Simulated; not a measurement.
# KBiO3 (model cell, started as cubic perovskite with Bi in the octahedra): following an unstable mode

Aim: this structure of KBiO3 (model cell, started as cubic perovskite with Bi in the octahedra) is to be tested for unstable modes, and one is followed downhill.

Calculated with an electronic-structure code; DFT PBEsol, scalar-relativistic, plane waves, PAW; PAW set soft_1.

The structure was built from a prototype and need not be the compound's stable phase.

## 1. Set-up

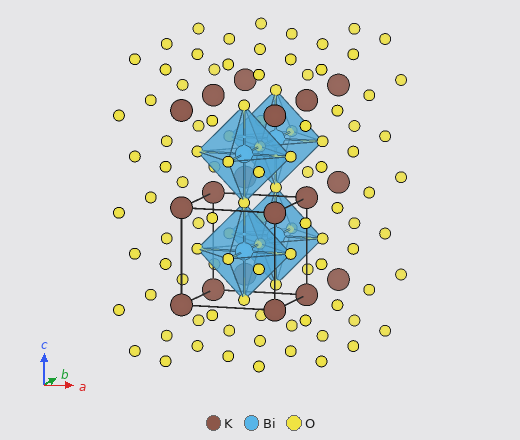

The starting structure, seen slightly off an axis (potassium brown, bismuth blue, oxygen yellow). 1×2×2 cells are drawn. Some periodic images of atoms are drawn too.

## 2. The dispersion

The cell comes from relaxations at this level that are not shown. Stability and thermal properties need the whole zone. Linear response on a 4×4×4 q mesh gives force constants as far as a supercell of that size would.

input.yaml reads:

```yaml
crystal:
  lattice:
    - [4.2031162942, 0.0, 0.0]
    - [0.0, 4.2031162942, 0.0]
    - [0.0, 0.0, 4.2031162942]
  atoms:
    - { symbol: K, position: [0.0, 0.0, 0.0] }
    - { symbol: Bi, position: [0.5, 0.5, 0.5] }
    - { symbol: O, position: [0.5, 0.5, 0.0] }
    - { symbol: O, position: [0.5, 0.0, 0.5] }
    - { symbol: O, position: [0.0, 0.5, 0.5] }
kpoints:
  mp_grid: { grid: [8, 8, 8] }
hamiltonian:
  xc: pbesol
  pseudopotentials: { kind: paw, paw: { folder: soft_1 }, xc_functional: pbe }
scf:
  occupations: { method: methfessel_paxton, width: 0.2 }
output:
  eigenvalues: true
phonons:
  method: dfpt
  qmesh: [4, 4, 4]
  temperatures: { t_max: 1000, t_step: 50 }
  qpath:
    path:
      - [[0.0, 0.0, 0.0], [0.0, 0.5, 0.0], [0.5, 0.5, 0.0], [0.0, 0.0, 0.0], [0.5, 0.5, 0.5], [0.0, 0.5, 0.0]]
      - [[0.5, 0.5, 0.5], [0.5, 0.5, 0.0]]
    npoints: 10
```

On the command line:

```bash
$ dft run input.yaml --threads 4 --pin off --max-ram 16384MiB --backend cpu --events-out ev --progress --plain --runs-dir out
```

Numbers of over 12 decimals in the logs are rounded to 6 here.

Log:

```text
Engine: dft, aarch64-unknown-linux-gnu
Pseudopotentials: kind: paw
Pseudopotential: K, paw, valence charge 9, recommended cutoff 420 eV (normal), soft_1/K.paw
Pseudopotential: Bi, paw, valence charge 15, recommended cutoff 420 eV (normal), soft_1/Bi.paw
Pseudopotential: O, paw, valence charge 6, recommended cutoff 420 eV (normal), soft_1/O.paw
Functional definition: PBEsol
  exchange = pbesol_x
  correlation = pbesol_c
Crystal: 5 atoms, lattice volume = 74.253 Å³
Basis set: ecut = 420 eV, 1419 PW (Γ), exchange–correlation on 60×60×60 points (8 copies of the dense FFT grid, shifted against one another)
Bands: 26, of which v1, the nominal top of the filled ones, is band 21 counted from 1 (20 counted from 0)
Symmetry: 48 space group operations
k-points: 35 of 512
Non-local potential: K, projectors of the file, l = 0: 3, l = 1: 2, l = 2: 2
Non-local potential: Bi, projectors of the file, l = 0: 2, l = 1: 2, l = 2: 2, l = 3: 1
Non-local potential: O, projectors of the file, l = 0: 2, l = 1: 2, l = 2: 1
PAW form: soft (Blöchl's): semilocal exchange-correlation on the pseudo side does not see the compensation charge
PAW frozen core: K, regenerated for the run's functional, and the local potential with it (the file was generated under x = pbe(κ = 0.804, μ = 0.219515), c = pbe(β = 0.066725))
PAW frozen core: Bi, regenerated for the run's functional, and the local potential with it (the file was generated under x = pbe(κ = 0.804, μ = 0.219515), c = pbe(β = 0.066725))
PAW frozen core: O, regenerated for the run's functional, and the local potential with it (the file was generated under x = pbe(κ = 0.804, μ = 0.219515), c = pbe(β = 0.066725))
PAW one-centre angular grid: K, 110 points (default); XC on 64 Gauss nodes
PAW one-centre angular grid: Bi, 590 points (default); XC on 64 Gauss nodes
PAW one-centre angular grid: O, 110 points (default); XC on 64 Gauss nodes
Initial density: superposition of atomic densities (chi_scale 0.1, normalization cell, long waves kept (reshape's long-wave potential 0.00 eV rms))
Initial wavefunctions: pseudopotential atomic-orbital guess
Functional: x = pbesol(κ = 0.804, μ = 0.123457), c = pbesol(β = 0.046)
SCF iter   1: F=—  HF=-15442.248952 eV  |F-HF|=—  |Δ(HF+E_count)|=         —  Δρ=6.09e-2  dr2=2.82e0  ethr=3.10e-3  ⟨swp⟩=5.5  Hψ=4237  notcnv=0
preconditioner: auto → Kerker (q_TF=auto, 2.481 Å⁻¹)  [metal: Δε(μ)=0.042 eV  Ē_g=17.390 eV  σ=0.200 eV  W_gap=0.17  n_scr=18 (ndim 8)  ℏωp=27.3 eV  f_vac=0.000  D(μ)=1.74/eV (n_scr^D=6)]
SCF iter   2: F=—  HF=-15441.640505 eV  |F-HF|=—  |Δ(HF+E_count)|=   6.08e-1  S|Δr|=    0.00e0  Δρ=3.46e-2  dr2=1.32e0  ethr=3.10e-3  ⟨swp⟩=2.1  Hψ=1458  notcnv=0  defer=28
SCF iter   3: F=—  HF=-15441.118084 eV  |F-HF|=—  |Δ(HF+E_count)|=   5.22e-1  S|Δr|=    0.00e0  Δρ=9.30e-3  dr2=1.81e-1  ethr=3.10e-3  ⟨swp⟩=3.2  Hψ=2010  notcnv=0  defer=28
SCF iter   4: F=—  HF=-15441.041006 eV  |F-HF|=—  |Δ(HF+E_count)|=   7.71e-2  S|Δr|=    0.00e0  Δρ=4.07e-3  dr2=2.54e-2  ethr=4.31e-4  ⟨swp⟩=2.5  Hψ=1387  notcnv=0  defer=26
SCF iter   5: F=—  HF=-15441.032849 eV  |F-HF|=—  |Δ(HF+E_count)|=   8.16e-3  S|Δr|=    0.00e0  Δρ=1.32e-3  dr2=2.00e-3  ethr=6.06e-5  ⟨swp⟩=2.1  Hψ=1261  notcnv=0  defer=26
SCF iter   6: F=—  HF=-15441.033432 eV  |F-HF|=—  |Δ(HF+E_count)|=   5.84e-4  S|Δr|=    0.00e0  Δρ=2.43e-4  dr2=4.31e-5  ethr=4.76e-6  ⟨swp⟩=2.0  Hψ=1297  notcnv=0  defer=26
SCF iter   7: F=—  HF=-15441.033510 eV  |F-HF|=—  |Δ(HF+E_count)|=   7.71e-5  S|Δr|=    0.00e0  Δρ=6.30e-5  dr2=3.19e-6  ethr=1.03e-7  ⟨swp⟩=2.9  Hψ=1664  notcnv=0  defer=26
SCF iter   8: F=—  HF=-15441.033520 eV  |F-HF|=—  |Δ(HF+E_count)|=   1.01e-5  S|Δr|=    0.00e0  Δρ=2.15e-5  dr2=4.24e-7  ethr=7.60e-9  ⟨swp⟩=2.4  Hψ=1560  notcnv=0  defer=24
SCF iter   9: F=—  HF=-15441.033521 eV  |F-HF|=—  |Δ(HF+E_count)|=   9.30e-7  S|Δr|=    0.00e0  Δρ=5.43e-6  dr2=2.79e-8  ethr=1.01e-9  ⟨swp⟩=2.3  Hψ=1510  notcnv=0  defer=24
SCF iter  10: F=—  HF=-15441.033521 eV  |F-HF|=—  |Δ(HF+E_count)|=   1.64e-8  S|Δr|=    0.00e0  Δρ=1.07e-6  dr2=6.56e-10  ethr=6.64e-11  ⟨swp⟩=2.3  Hψ=1613  notcnv=0  defer=24
SCF iter  11: F=—  HF=-15441.033521 eV  |F-HF|=—  |Δ(HF+E_count)|=  6.04e-10  S|Δr|=    0.00e0  Δρ=2.08e-7  dr2=2.03e-11  ethr=1.56e-12  ⟨swp⟩=2.0  Hψ=1601  notcnv=0  defer=24
SCF iter  12: F=-15441.033521 eV  HF=-15441.033521 eV  |F-HF|=5.46e-12  |Δ(HF+E_count)|=  6.00e-11  S|Δr|=    0.00e0  Δρ=5.29e-8  dr2=1.44e-12  ethr=1.00e-12  ⟨swp⟩=11.1  Hψ=4733  notcnv=0
SCF 1 converged in 12 iterations: F = -15441.033521 eV  dr2 = 1.44e-12
  greatest PAW one-centre occupation: 0.993 electrons in one spin orbital (limit 2), on the Bi atom at site 1 (counted from 0), in its partial waves of l = 2
Initial density: read from a saved state, or passed on in memory by an earlier SCF of this step, an earlier step, the calling program or the single point that the run made first
iter 1 solved again at ethr=2.23e-8 eV; its pass at ethr=3.10e-3 eV (dr2=9.35e-6 eV) is discarded
SCF iter   1: F=—  HF=-15441.033523 eV  |F-HF|=—  |Δ(HF+E_count)|=         —  Δρ=4.14e-7  dr2=7.69e-11  ethr=2.23e-8  ⟨swp⟩=3.8  Hψ=7232  notcnv=0
eigensolver tolerance schedule: the retry pair's looser diagonalisation over-reported the residual by 121474.55 of it (diagonalisation noise at 6.82 of the residual, at the tolerance the schedule requests for it); recorded, not acted on — ethr = c·dr2/N_el stays at c = 1.0e-1
preconditioner: auto → LDOS  [metal: Δε(μ)=0.052 eV  Ē_g=18.650 eV  σ=0.200 eV  W_gap=0.22  n_scr=18 (ndim 8)  ℏωp=27.9 eV  f_vac=0.023  D(μ)=2.36/eV (n_scr^D=18)  β→1.0]
SCF iter   2: F=—  HF=-15441.033521 eV  |F-HF|=—  |Δ(HF+E_count)|=   1.99e-6  S|Δr|=    0.00e0  Δρ=5.74e-7  dr2=1.48e-10  ethr=1.00e-12  ⟨swp⟩=3.4  Hψ=1974  notcnv=0
SCF iter   3: F=—  HF=-15441.033521 eV  |F-HF|=—  |Δ(HF+E_count)|=  3.64e-11  S|Δr|=    0.00e0  Δρ=2.59e-7  dr2=3.01e-11  ethr=1.00e-12  ⟨swp⟩=1.0  Hψ=910  notcnv=0
SCF iter   4: F=—  HF=-15441.033521 eV  |F-HF|=—  |Δ(HF+E_count)|=  1.82e-12  S|Δr|=    0.00e0  Δρ=1.82e-7  dr2=1.53e-11  ethr=1.00e-12  ⟨swp⟩=1.0  Hψ=910  notcnv=0
SCF iter   5: F=-15441.033521 eV  HF=-15441.033521 eV  |F-HF|=1.82e-12  |Δ(HF+E_count)|=    0.00e0  S|Δr|=    0.00e0  Δρ=6.85e-8  dr2=2.14e-12  ethr=1.00e-12  ⟨swp⟩=2.8  Hψ=1901  notcnv=0
SCF 2 converged in 5 iterations: F = -15441.033521 eV  dr2 = 2.14e-12
phonons: the bands overlap, so this run is a metal and interpolates without the dipole-dipole term. If the crystal is really an insulator or semiconductor, its LO-TO splitting is missing
NSCF: frozen V_eff on 35 k-points
NSCF: frozen V_eff on 125 k-points
DFPT response loops at q = (0, 0, 0) (fractional): preconditioner auto → Kerker (q_TF=auto, 2.481 Å⁻¹) (partly filled bands, converged f_vac=0.023); β = 1.00, the filter's whole step (`scf.mixing.beta` (0.50) is not read by the response loops under this deck's `scf.mixing.preconditioner`; to damp them name `kerker` or `kerker_dos`, under which they read `scf.mixing.beta`, and type it under 1.00, their step now; both keys bind the ground state too); Broyden in place of MSR1
NSCF: frozen V_eff on 400 k-points
DFPT response loops at q = (0, 0, 0.25) (fractional): mixed as the last ones told, above
NSCF: frozen V_eff on 250 k-points
DFPT response loops at q = (0, 0, -0.5) (fractional): mixed as the last ones told, above
NSCF: frozen V_eff on 640 k-points
DFPT response loops at q = (0, 0.25, 0.25) (fractional): mixed as the last ones told, above
NSCF: frozen V_eff on 400 k-points
DFPT response loops at q = (0, 0.25, -0.5) (fractional): mixed as the last ones told, above
NSCF: frozen V_eff on 250 k-points
DFPT response loops at q = (0, -0.5, -0.5) (fractional): mixed as the last ones told, above
NSCF: frozen V_eff on 1024 k-points
DFPT response loops at q = (0.25, 0.25, 0.25) (fractional): mixed as the last ones told, above
NSCF: frozen V_eff on 640 k-points
DFPT response loops at q = (0.25, 0.25, -0.5) (fractional): mixed as the last ones told, above
NSCF: frozen V_eff on 400 k-points
DFPT response loops at q = (0.25, -0.5, -0.5) (fractional): mixed as the last ones told, above
NSCF: frozen V_eff on 250 k-points
DFPT response loops at q = (-0.5, -0.5, -0.5) (fractional): mixed as the last ones told, above
SCF converged after 12 iterations
Stability not checked: this state was not tested for a lower state beside it, because cold or Methfessel-Paxton smearing, or corrected tetrahedra, fill the levels in a way that the test cannot read (fill_not_monotonic; see scf.lower_state_search)
Free energy (F): -15441.033521 eV
Harris-Foulkes:  -15441.033521 eV  (|F-HF|=5.46e-12)
Internal energy: -15441.030039 eV  (E = F + TS)
E sigma→0 (E₀):  -15441.032650 eV
Entropy (-TS):   -0.003482 eV (-0.696 meV/atom)
Fermi energy:    7.032246 eV
--- Per-component energies (eV) ---
  E_band       = -187.678976
  E_kinetic    = 1011.294973
  E_local      = -2816.506326  (includes V_loc(G=0)·N_el)
  E_nonlocal   = 586.818886
  E_hartree    = 1026.696765
  E_xc         = -492.650057
  E_vxc        = -563.293937  (∫ρ·V_xc dr)
  E_paw        = -11746.391600  (= ΣΔE_a)
  E_vpaw       = -459.388698  (= ΣTr[D̂ρ^β])
  E_aug_tail   = 0.002566  (compensation charges beyond the density's cutoff)
  E_ewald      = -3010.598790
  E_core_change = 0.303543  (= ΣΔE_core)
  E_smearing   = -0.003482  (= −TS)
  E_closure    = 0.000000  (closes the sum)
  Σ components = -15441.033521   (vs F -15441.033521, Δ=0.00e0)
--- Band table (eV; the first three rows and the last of 35) ---
  k-point 0: bands = [... 17 lower, 6.1580, 6.1580, 6.1835, 6.1835, 6.1835, 13.6273, 14.9932, 14.9932, ... 1 higher]
  k-point 1: bands = [... 17 lower, 6.1454, 6.1454, 6.1608, 6.1608, 6.2609, 13.8644, 15.1464, 15.1628, ... 1 higher]
  k-point 2: bands = [... 17 lower, 6.1047, 6.1047, 6.1170, 6.1170, 6.9670, 14.4301, 15.5685, 15.5876, ... 1 higher]
  k-point 34: bands = [... 17 lower, 6.0490, 7.0896, 7.0896, 7.0896, 12.3380, 12.3380, 12.3380, 12.6103, ... 1 higher]
--- Phonons (Γ-DFPT): 4 representative perturbations + reference (Σ response iterations 13) ---
  ASR residual: 2.781e-5 → 0.000e0 eV/Å²; symmetrization residual: 5.164e-6 eV/Å²
  ASR residual per site (eV/Å²): 1.26e-5 5.23e-6 2.78e-5 2.78e-5 2.78e-5
  Γ frequencies (cm⁻¹): 0.00 0.00 0.00 101.95 101.95 101.95 120.11 120.11 120.11 131.11 131.11 131.11 548.70 548.70 548.70
--- Phonons (arbitrary-q DFPT): 10 irreducible q on the 4×4×4 mesh ---
  q = [0.0000, 0.0000, 0.0000] (star 1, of the zone-centre solve; hermiticity 6.21e-7, symmetrization 2.20e-13): -0.00 0.00 0.00 101.95 101.95 101.95 120.11 120.11 120.11 131.11 131.11 131.11 548.70 548.70 548.70
  q = [0.0000, 0.0000, 0.2500] (star 6, 9 solved perturbations in 1560 linear systems a pass and spin channel, the states on 200 of 512 k-point pairs; hermiticity 8.36e-7, symmetrization 1.74e-13): 50.41 50.41 89.08 104.74 109.33 109.33 121.96 121.96 126.99 126.99 137.46 154.98 543.16 554.71 554.71
  q = [0.0000, 0.0000, -0.5000] (star 3, 9 solved perturbations in 975 linear systems a pass and spin channel, the states on 125 of 512 k-point pairs; hermiticity 2.15e-7, symmetrization 1.01e-12): 72.14 72.14 80.79 116.92 116.92 121.31 121.31 121.73 121.73 132.13 151.19 194.12 495.32 560.55 560.55
  q = [0.0000, 0.2500, 0.2500] (star 12, 9 solved perturbations in 2460 linear systems a pass and spin channel, the states on 320 of 512 k-point pairs; hermiticity 5.63e-7, symmetrization 1.70e-13): -80.94 69.91 98.56 101.19 111.85 115.62 121.29 124.45 126.97 141.15 158.98 203.49 502.02 560.85 577.31
  q = [0.0000, 0.2500, -0.5000] (star 12, 15 solved perturbations on 200 of 512 k-point pairs; hermiticity 7.77e-7, symmetrization 1.65e-14): -116.79 84.80 104.30 104.68 112.75 117.05 124.78 124.86 126.08 159.86 187.11 235.19 476.69 567.10 591.31
  q = [0.0000, -0.5000, -0.5000] (star 3, 9 solved perturbations in 975 linear systems a pass and spin channel, the states on 125 of 512 k-point pairs; hermiticity 4.56e-7, symmetrization 1.44e-13): -136.82 92.84 92.84 93.41 116.71 125.42 125.42 129.80 129.80 197.00 197.00 261.73 436.36 573.69 622.34
  q = [0.2500, 0.2500, 0.2500] (star 8, 4 solved perturbations in 1376 linear systems a pass and spin channel, the states on 512 of 512 k-point pairs; hermiticity 4.15e-7, symmetrization 6.33e-13): -92.93 -65.00 -65.00 109.47 109.47 112.67 143.49 151.14 151.14 183.13 183.13 213.40 505.87 505.87 606.95
  q = [0.2500, 0.2500, -0.5000] (star 12, 9 solved perturbations in 2460 linear systems a pass and spin channel, the states on 320 of 512 k-point pairs; hermiticity 6.15e-7, symmetrization 1.23e-13): -119.96 -109.42 -71.74 110.53 114.60 123.61 144.63 155.73 184.33 189.94 207.51 237.25 473.29 510.83 630.10
  q = [0.2500, -0.5000, -0.5000] (star 6, 9 solved perturbations in 1560 linear systems a pass and spin channel, the states on 200 of 512 k-point pairs; hermiticity 4.73e-7, symmetrization 5.32e-14): -137.82 -114.19 -114.19 120.54 120.54 122.76 148.16 187.03 187.03 215.47 215.47 250.58 435.85 502.10 643.74
  q = [-0.5000, -0.5000, -0.5000] (star 1, 4 solved perturbations in 350 linear systems a pass and spin channel, the states on 125 of 512 k-point pairs; hermiticity 1.40e-7, symmetrization 1.88e-12): -138.59 -138.59 -138.59 128.34 128.34 128.34 187.72 187.72 187.72 239.38 239.38 239.38 434.22 434.22 650.72
  sum rule: each row above includes the acoustic sum rule's correction from the zone centre's row sums; it moved no ω² by more than (0.69 cm⁻¹)²
  mesh force constants: q→R imaginary residual 6.61e-19; ASR residual 2.781e-5 → 0.000e0 eV/Å²; symmetrization residual 1.066e-14 eV/Å²
  interpolated dispersion: 62 rows × 15 modes
  density of states and harmonic sums: on the 16×16×16 q-mesh, interpolated from the force constants of a 4×4×4 supercell (no non-analytic term)
  largest difference from the sums on the solved wave vectors: F 4.55e-2 eV, S 5.41e-5 and C_V 1.65e-5 eV/K
  zero-point energy: 0.188792 eV/cell   skipped modes (ω ≤ 0): 260, of them read as no rigid motion or as one in doubt: 257 (1.634e0 modes/cell left out, lowest -138.59 cm⁻¹)   left out of the sums: 1.09e-1 of the cell's modes: C_V's classical limit lies that fraction below 3 k_B per atom; for a crystal, a wire or a layer, F and S can be off by more, and a phonons.interpolated_qmesh denser along its periods is the remedy for the sampling
```

The job ended after 10 min (4 threads of Arm Neoverse V2, shared host; peak memory 2.5 GiB; 40 min of CPU time).

Numbers from this step:

```
volume per atom                                         : 14.85 Å³
gap on the k-mesh                                       : 0 eV
sum-rule residual before enforcement                    : 2.78e-5 eV/Å²
lowest frequency on the path                            : -138.6 cm⁻¹
point group                                             : m-3m
highest frequency on the path or at a solved wavevector : 650.7 cm⁻¹
highest optical mode at the zone centre (no LO-TO term) : 548.7 cm⁻¹
lowest optical zone-centre mode                         : 102.0 cm⁻¹
lowest mode on the q mesh (acoustic modes at Γ apart)   : -138.6 cm⁻¹
```

Frequencies (cm⁻¹) solved at each irreducible wavevector; negative means imaginary. Frequencies by wavevector, by row:

```csv
q in reciprocal lattice units,star,mode 1,mode 2,mode 3,mode 4,mode 13,mode 14,mode 15
0 0 0,1,0,0,0,102,548.7,548.7,548.7
0 0 0.25,6,50.4,50.4,89.1,104.7,543.2,554.7,554.7
0 0 -0.5,3,72.1,72.1,80.8,116.9,495.3,560.5,560.5
0 0.25 0.25,12,-80.9,69.9,98.6,101.2,502,560.9,577.3
0 0.25 -0.5,12,-116.8,84.8,104.3,104.7,476.7,567.1,591.3
0 -0.5 -0.5,3,-136.8,92.8,92.8,93.4,436.4,573.7,622.3
0.25 0.25 0.25,8,-92.9,-65,-65,109.5,505.9,505.9,607
0.25 0.25 -0.5,12,-120,-109.4,-71.7,110.5,473.3,510.8,630.1
0.25 -0.5 -0.5,6,-137.8,-114.2,-114.2,120.5,435.9,502.1,643.7
-0.5 -0.5 -0.5,1,-138.6,-138.6,-138.6,128.3,434.2,434.2,650.7
```

Interpolated from a 4×4×4 q mesh. The phonon branches at the labelled points (cm⁻¹):

```csv
point,branch 1,branch 2,branch 3,branch 4,branch 12,branch 13,branch 14,branch 15
Γ,0,0,0,102,131,549,549,549
X,72,72,81,117,194,495,560,560
M,-137,93,93,93,262,436,574,622
Γ,0,0,0,102,131,549,549,549
R,-139,-139,-139,128,239,434,434,651
X,72,72,81,117,194,495,560,560
jump to R,-139,-139,-139,128,239,434,434,651
M,-137,93,93,93,262,436,574,622
```

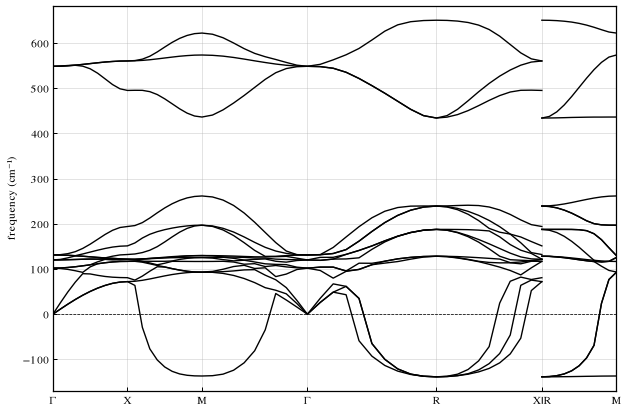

Phonon branches along the path.

Symmetry leaves 10 wavevectors to solve. The lowest mode among them, the acoustic zeros apart, lies at q = (-0.5, -0.5, -0.5) and is imaginary, 138.6i cm⁻¹, so the energy falls along it.

## 3. The mode frozen in, largest atomic shift 0 Å

The mode followed lies at q = (-0.5, -0.5, -0.5) with frequency 138.6i cm⁻¹ and is 3-fold degenerate, the softest among the wavevectors solved. At small amplitude the distorted cell has space group no. 74 by a symmetry search on the positions. The undistorted cell that holds it gives the zero of energy on the same k mesh.

System of this step: KBiO3 (model cell, started as cubic perovskite with Bi in the octahedra). The structure is cubic, space group Pm-3m (No. 221). Conventional cell: a = 4.203 Å, b = 4.203 Å, c = 4.203 Å, α = 90.00°, β = 90.00°, γ = 90.00°. Nearest to K lie 12 O at 2.97 Å. Nearest to Bi lie 6 O at 2.10 Å. Nearest to O lie 2 Bi at 2.10 Å and 4 K at 2.97 Å. Farther neighbours and most contacts between anions are not listed.

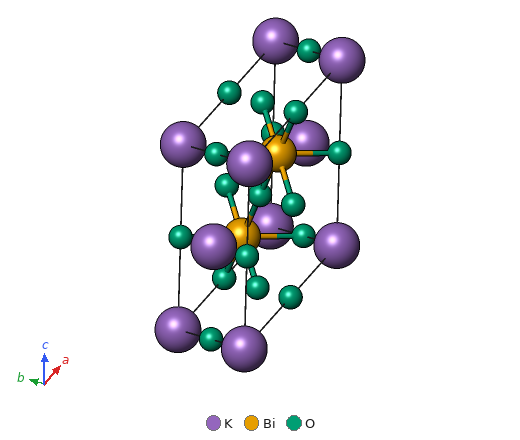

The cell of this step (potassium purple, bismuth orange, oxygen teal). Some periodic images of atoms are drawn too.

input.yaml, the sections that differ from step 2:

```yaml
crystal:
  lattice:
    - [4.2031162942, 4.2031162942, 0.0]
    - [4.2031162942, 0.0, 4.2031162942]
    - [4.2031162942, 0.0, -4.2031162942]
  atoms:
    - { symbol: K, position: [0.0, 0.0, 0.0] }
    - { symbol: K, position: [0.0, 0.5, 0.5] }
    - { symbol: Bi, position: [0.5, 0.25, 0.75] }
    - { symbol: Bi, position: [0.5, 0.75, 0.25] }
    - { symbol: O, position: [0.5, 0.0, 0.0] }
    - { symbol: O, position: [0.5, 0.5, 0.5] }
    - { symbol: O, position: [0.0, 0.5, 0.0] }
    - { symbol: O, position: [0.0, 0.0, 0.5] }
    - { symbol: O, position: [0.5, 0.0, 0.5] }
    - { symbol: O, position: [0.5, 0.5, 0.0] }
output:
  forces: true
  stress: true
  eigenvalues: true
# kpoints, hamiltonian, scf: as in step 2
# phonons: removed
```

Log:

```text
[...]
Crystal: 10 atoms, lattice volume = 148.506 Å³
Basis set: ecut = 420 eV, 2891 PW (Γ), exchange–correlation on 80×80×80 points (8 copies of the dense FFT grid, shifted against one another)
Bands: 52, of which v1, the nominal top of the filled ones, is band 42 counted from 1 (41 counted from 0)
Symmetry: 96 space group operations
[...]
k-points: 29 of 512
[...]
k-point 0: bands = [... 38 lower, 6.1785, 6.1785, 7.0839, 7.0839, 7.0839, 12.3456, 12.3456, 12.3456, ... 6 higher]
  k-point 1: bands = [... 38 lower, 6.1883, 6.2095, 6.9920, 6.9920, 7.0457, 11.5807, 12.6391, 12.6391, ... 6 higher]
  k-point 2: bands = [... 38 lower, 6.2996, 6.4599, 6.8127, 6.8127, 6.9386, 10.5717, 13.3767, 13.3767, ... 6 higher]
  k-point 28: bands = [... 38 lower, 6.0283, 6.0283, 6.6625, 6.6625, 9.5908, 9.5908, 14.3238, 14.3238, ... 6 higher]
[key lines of the parts left out:]
SCF converged after 9 iterations
Free energy (F): -30882.078149 eV
Fermi energy:    7.012186 eV
P = ⅓ Tr σ = 0.2827 GPa (2.827 kbar)
```

It took 3.9 s on 4 threads; peak memory 0.56 GiB; 15 s of CPU time.

Numbers from this step:

| Property | Result |
| --- | --- |
| pressure | 0.2827 GPa |
| energy from the undistorted cell | 0 meV/atom |

The run ends at a pressure of 0.28 GPa.

[end of part 1 of 3]

[Logs are printed without paths, hosts, clocks, repeated set-up lines and the standing remarks that a program may print on its own settings, such as how far it seeks lower states.]

[Hosts, paths, dates, database ids (printed as entryN), source tags and the programs' standing remarks are cut or masked in the printed files.]
